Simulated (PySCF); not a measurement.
**C$_{5}$H$_{3}$F$_{3}$O: density, localisation and related maps**

```xyz
12

C    -2.4369   -0.2622   -0.3823
C    -1.3099    0.3442   -0.0236
C    -0.0255   -0.3730   -0.0881
O     0.1005   -1.5182   -0.4586
C     1.1600    0.4217    0.3455
F     0.9580    1.6926    0.7449
C     2.4167   -0.0389    0.3665
F     3.4636    0.6668    0.7500
F     2.7782   -1.2466    0.0115
H    -3.3920    0.2320   -0.3470
H    -2.4171   -1.2849   -0.7236
H    -1.2945    1.3659    0.3227
```

Geometry: GFN2-xTB.

Computed with CAM-B3LYP/def2-SVPD, SCF density, gas phase in PySCF.

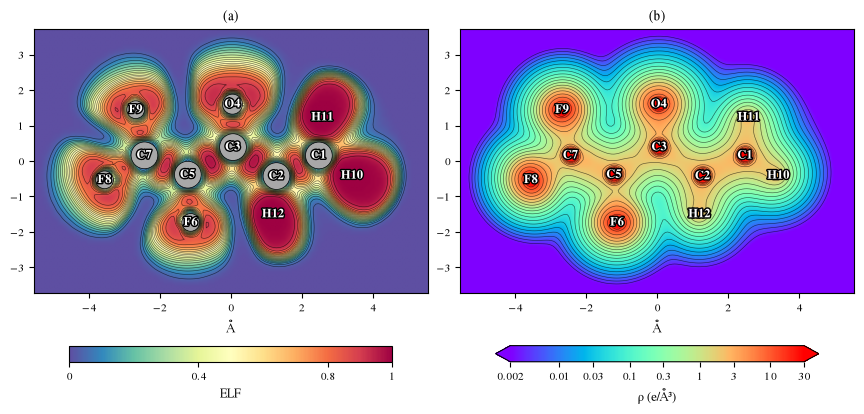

Figure 1. (a) ELF; (b) total electron density on the molecular plane. Grey discs cover the atomic cores in the ELF map.

### What does the map show?

- The section cuts through C, O, F and H sites.
- C–O (1.21 Å): ρ is about 3.3 e/Å³ halfway; the ELF peaks at about 0.90 between the atoms: a short, multiple covalent bond.
- C–F (1.31 Å): ρ at the midpoint is about 2.5 e/Å³; the ELF peaks at about 0.85 between the atoms: a polar covalent bond.
- C–C (1.33 Å): ρ is about 2.3 e/Å³ halfway; the ELF peaks at about 0.95 between the atoms (a short, multiple covalent bond).
- C–H (1.08 Å): ρ is about 2 e/Å³ halfway; the ELF climbs to about 1 towards the hydrogen, as it does in any bond to H (a covalent bond by its length).
- C–C (1.47 Å): the density is about 1.9 e/Å³ at the midpoint; the ELF peaks at about 0.95 between the atoms; localised, covalent bonding.
- The ELF also peaks beside F6, F8, F9 and O4, away from the bonds: lone-pair regions.

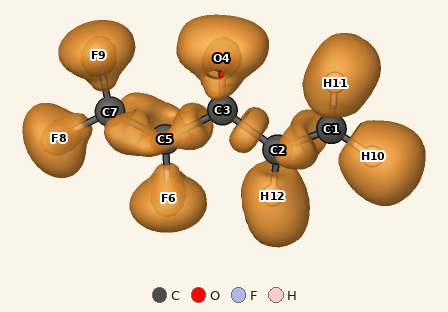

Figure 2. Isosurface of the ELF at 0.75 (orange), seen at a tilt. Core shells and regions of very low density are left out.

### What do the ELF domains correspond to?

The surface consists of three regions between bonded C–C atoms (shared pairs), three regions around hydrogen nuclei, three regions on F in which the atom's valence shell and bonds are merged and one region on O in which the atom's valence shell and bonds are merged.

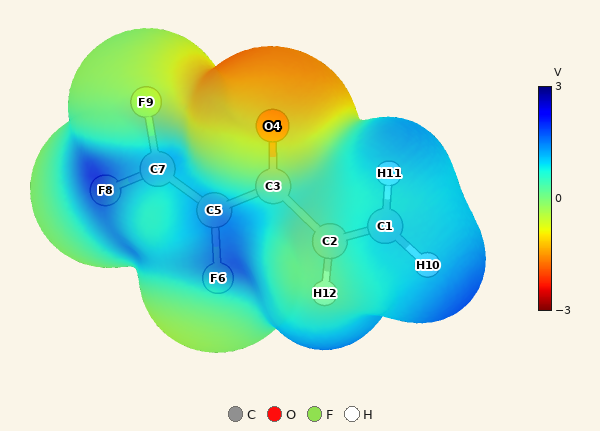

Figure 3. The molecular electrostatic potential painted on the density surface at 0.004 e/bohr³, seen at a tilt; the colour scale runs from red (negative) to blue (positive).

### Describe the electrostatic potential map.

The most negative region (about −1.7 V) lies over O4, the most positive (about +2.0 V) over the π face of C7. O4 is a likely acceptor of a hydrogen bond.

### What dipole moment does the calculation give?

Its dipole moment is 2.28 D.

Time and hardware: the TDDFT CAM-B3LYP/def2-SVPD run behind this (12 atoms in its input) needed 3 min of wall time on one thread of Intel Xeon at 2.5 GHz, with a peak memory of 0.95 GiB. The host was shared with other jobs.
